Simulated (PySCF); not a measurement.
# C4H4N2 (SMILES N#CCCC#N): levels of theory compared

Aim: a comparison of 3 runs (HF/STO-3G, HF/3-21G, HF/def2-SVP) of C4H4N2. The job is set up through a Python script.

Program for the calculation: PySCF 2.14.0.

## Step 1: The molecule

C4H4N2 has 10 atoms, charge 0, and is taken as a singlet. SMILES: `N#CCCC#N`. The coordinates come from a PBE0-D4/def2-TZVP relaxation. This is one conformer, not always the lowest.

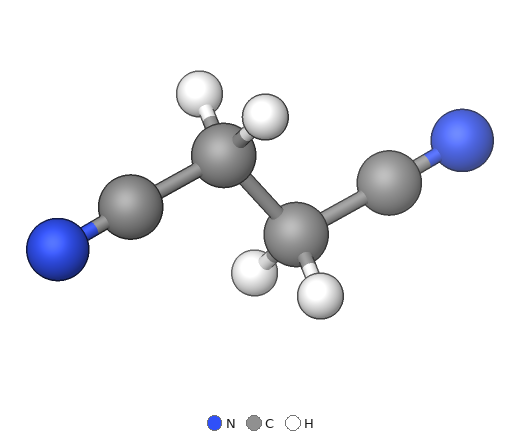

Viewed from a chosen angle; nitrogen blue, carbon grey, hydrogen white.

## Step 2: Energy and forces at HF/STO-3G (run 1)

File calc.py:

```python
import pyscf.grad
from pyscf import gto, scf

mol = gto.M(
    atom='''
N     -2.891697    -3.937150     2.723209
C     -2.206879    -2.092229     1.806219
C     -1.290456     0.212273     0.628239
C      1.290173    -0.212386    -0.628712
C      2.207238     2.092399    -1.805652
N      2.892660     3.937585    -2.721659
H     -2.671714     0.845841    -0.769459
H     -1.152865     1.689944     2.063638
H      1.152393    -1.689491    -2.064677
H      2.671166    -0.846786     0.768873
''',
    max_memory=1860,
    basis='sto-3g',
    unit='bohr',
    verbose=4,
)

calc0 = scf.RHF(mol)
calc0.conv_tol = 1e-10
calc0.kernel()
if not calc0.converged:
    calc0 = calc0.newton().run(calc0.mo_coeff, calc0.mo_occ)

e_final = calc0.e_tot
print('E = %.10f Eh' % e_final)
grad = calc0.Gradients().kernel()
dip = calc0.dip_moment()
pop, q = calc0.mulliken_pop()
```

The run is started by

```bash
OMP_NUM_THREADS=1 python calc.py
```

What it wrote:

```text
PySCF version 2.14.0

[... 64 lines left out ...]
converged SCF energy = -259.390730560499
[... 12 lines left out ...]
Dipole moment(X, Y, Z, Debye): -0.00075, -0.00035, -0.00121
[... 45 lines left out ...]
charge of    9H =      0.10564
```

Wall time 3.9 s (1 thread of Intel Xeon at 2.50GHz (Skylake/Cascade Lake), shared host); peak memory 0.12 GiB.

## Step 3: Energy and forces at HF/3-21G (run 2)

File input.py:

```python
import pyscf.grad
from pyscf import gto

molecule = gto.M(
    atom='''
N     -2.891697    -3.937150     2.723209
C     -2.206879    -2.092229     1.806219
C     -1.290456     0.212273     0.628239
C      1.290173    -0.212386    -0.628712
C      2.207238     2.092399    -1.805652
N      2.892660     3.937585    -2.721659
H     -2.671714     0.845841    -0.769459
H     -1.152865     1.689944     2.063638
H      1.152393    -1.689491    -2.064677
H      2.671166    -0.846786     0.768873
''',
    max_memory=1860,
    verbose=3,
    unit='bohr',
    basis='3-21g',
    spin=0,
)

mf = molecule.RHF()
mf.conv_tol = 1e-10
mf.kernel()
if not mf.converged:
    mf = mf.newton().run(mf.mo_coeff, mf.mo_occ)

e_final = mf.e_tot
print(f'total energy: {e_final:.8f} hartree')
grad = mf.Gradients().kernel()
dip = mf.dip_moment()
pop, q = mf.mulliken_pop()
```

The run is started by

```bash
OMP_NUM_THREADS=1 python input.py
```

What it wrote:

```text
converged SCF energy = -261.222396389244
total energy: -261.22239639 hartree
[... 8 lines left out ...]
Dipole moment(X, Y, Z, Debye): -0.00092, -0.00042, -0.00147
[... 73 lines left out ...]
charge of    9H =      0.29807
```

Wall time 4.5 s (1 thread of Intel Xeon at 2.50GHz (Skylake/Cascade Lake), shared host); peak memory 0.13 GiB.

## Step 4: Energy and forces at HF/def2-SVP (run 3)

File run.py:

```python
# succinonitrile
import pyscf.grad
from pyscf import gto, scf

molecule = gto.Mole()
molecule.atom = [
    ('N', (-1.530220, -2.083450, 1.441060)),
    ('C', (-1.167830, -1.107160, 0.955810)),
    ('C', (-0.682880, 0.112330, 0.332450)),
    ('C', (0.682730, -0.112390, -0.332700)),
    ('C', (1.168020, 1.107250, -0.955510)),
    ('N', (1.530730, 2.083680, -1.440240)),
    ('H', (-1.413810, 0.447600, -0.407180)),
    ('H', (-0.610070, 0.894280, 1.092030)),
    ('H', (0.609820, -0.894040, -1.092580)),
    ('H', (1.413520, -0.448100, 0.406870)),
]
molecule.basis = 'def2-svp'
molecule.max_memory = 1860
molecule.verbose = 4
molecule.build()

mf = scf.RHF(molecule)
mf.conv_tol = 1e-10
mf.kernel()
if not mf.converged:
    mf = mf.newton().run(mf.mo_coeff, mf.mo_occ)

energy = mf.e_tot
print('E(%s) = %.9f' % ('HF', energy))
grad = mf.Gradients().kernel()
mf.analyze()
```

The run is started by

```bash
OMP_NUM_THREADS=1 python run.py
```

What it wrote:

```text
PySCF version 2.14.0

[... 85 lines left out ...]
DFT Exchange-Correlation Energy =      -35.229323883809911
[... 14 lines left out ...]
MO #13  energy= -0.691356965986474 occ= 2
[... 12 lines left out ...]
MO #26  energy= 0.189184583626341  occ= 0
[... 12 lines left out ...]
MO #39  energy= 0.723427335365143  occ= 0
[... 12 lines left out ...]
MO #52  energy= 1.03411395739117   occ= 0
[... 12 lines left out ...]
MO #65  energy= 1.54371517725861   occ= 0
[... 12 lines left out ...]
MO #78  energy= 2.1498564625497    occ= 0
[... 12 lines left out ...]
MO #91  energy= 2.74659249825791   occ= 0
[... 12 lines left out ...]
MO #104 energy= 3.91400011551255   occ= 0
[... 117 lines left out ...]
Dipole moment(X, Y, Z, Debye): -0.00097, -0.00043, -0.00156
```

Wall time 22 s (1 thread of Intel Xeon at 2.50GHz (Skylake/Cascade Lake), shared host); peak memory 0.23 GiB.

## Step 5: Overview of the runs

| run | level | energy (Eh) | dipole moment (D) | HOMO energy (eV) | LUMO energy (eV) | wall time |
| --- | --- | --- | --- | --- | --- | --- |
| 1 | HF/STO-3G | -259.390731 | 0.00 | -11.21 | 8.60 | 3.9 s |
| 2 | HF/3-21G | -261.222396 | 0.00 | -12.78 | 4.77 | 4.5 s |
| 3 | HF/def2-SVP | -262.483462 | 0.00 | -12.96 | 3.64 | 22 s |

## Step 6: What came out

```
                       quantity          value
            run 3: total energy  -262.48346 Eh
           run 3: dipole moment         0.00 D
             run 3: HOMO energy      -12.96 eV
             run 3: LUMO energy        3.64 eV
           run 3: HOMO–LUMO gap       16.60 eV
run 3: largest force on an atom     2.960 eV/Å
```

What this shows: The HOMO–LUMO gap runs from 16.60 eV (HF/def2-SVP) to 19.81 eV (HF/STO-3G). In run 1 the basis is minimal, so the values are rough. All runs together took 30 s, the longest 22 s.
